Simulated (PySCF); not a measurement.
# C6H14OSi (SMILES CCC[C@H]([SiH3])C(C)=O): what the fields show

Input

```
{"job": {"kind": "nmr", "xc": "PBE0", "basis": "pcSseg-1"}, "charge": 0, "multiplicity": 1}
C      3.119721    -0.457769    -0.171289
C      1.657142    -0.372739    -0.587751
C      0.825415     0.412550     0.425353
C     -0.642673     0.493859     0.005187
Si    -1.616073     1.667931     1.174649
C     -1.317929    -0.837645     0.098780
C     -2.344310    -1.110346    -0.976076
O     -1.089355    -1.629050     0.984234
H      3.208689    -0.953917     0.792261
H      3.551945     0.537360    -0.087237
H      3.693626    -1.022253    -0.902596
H      1.248048    -1.381431    -0.678415
H      1.584488     0.107345    -1.567786
H      1.241917     1.417479     0.530565
H      0.884796    -0.083612     1.395551
H     -0.713251     0.871045    -1.018747
H     -0.982058     2.984489     1.082337
H     -1.562422     1.155693     2.538772
H     -3.002325     1.751226     0.706642
H     -2.986959    -0.244450    -1.114866
H     -2.940536    -1.981059    -0.715283
H     -1.828307    -1.305319    -1.915131
```

Launched as:

```sh
OMP_NUM_THREADS=1 python probes_run.py task.json out
```

Geometry: GFN2-xTB.

The calculation used PBE0/pcSseg-1, SCF density, gas phase, non-relativistic (PySCF).

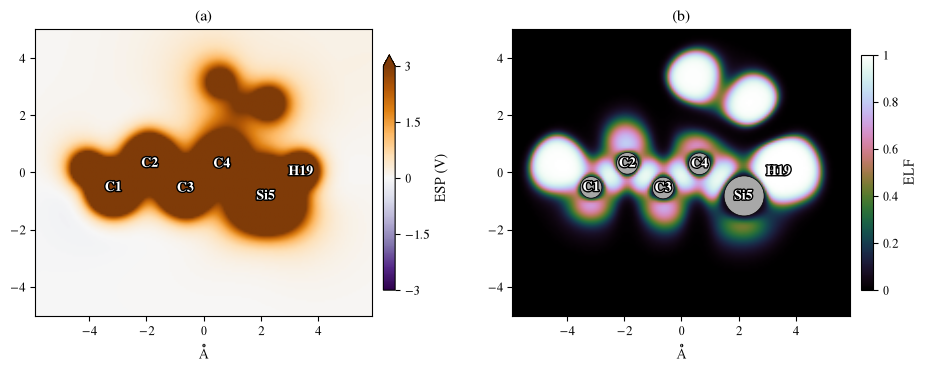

Figure 1. (a) molecular electrostatic potential; (b) electron localisation function on the plane of atoms C3, C4 and Si5. Grey discs cover the atomic cores in the ELF map.

### What does the map show?

The section cuts through C, Si and H sites. C–C (1.52 Å): the ELF peaks at about 0.95 between the atoms: a shared electron pair. C–Si (1.92 Å): the ELF peaks at about 0.95 between the atoms, as expected for a covalent bond. Si–H (1.47 Å): the ELF climbs to about 1 towards the hydrogen, as it does in any bond to H. The potential has no marked negative region in this plane.

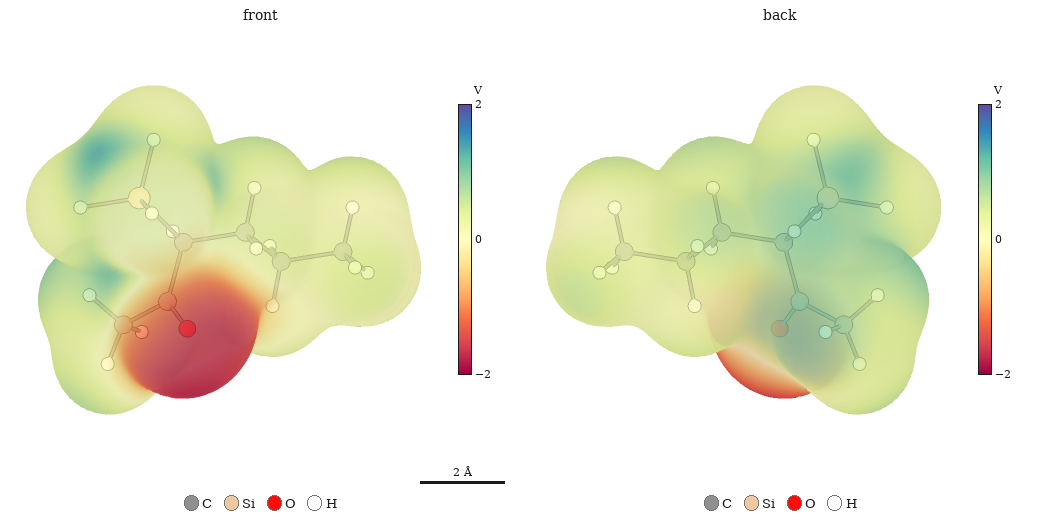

Figure 2. The molecular electrostatic potential painted on the density surface at 0.002 e/bohr³, seen from the front and from behind; the colour scale runs from red (negative) to blue (positive).

### Describe the electrostatic potential map.

The most negative region (about −1.8 V) lies over O8, the most positive (about +1.1 V) over Si5. O8 is a likely acceptor of a hydrogen bond.

### What dipole moment does the calculation give?

Its dipole moment is 2.67 D.

Time and hardware: the PBE0/pcSseg-1 NMR shielding run behind this (22 atoms in its input) took 96 s of wall time on one thread of Arm Neoverse N1, with a peak memory of 0.91 GiB. The host was shared with other jobs.
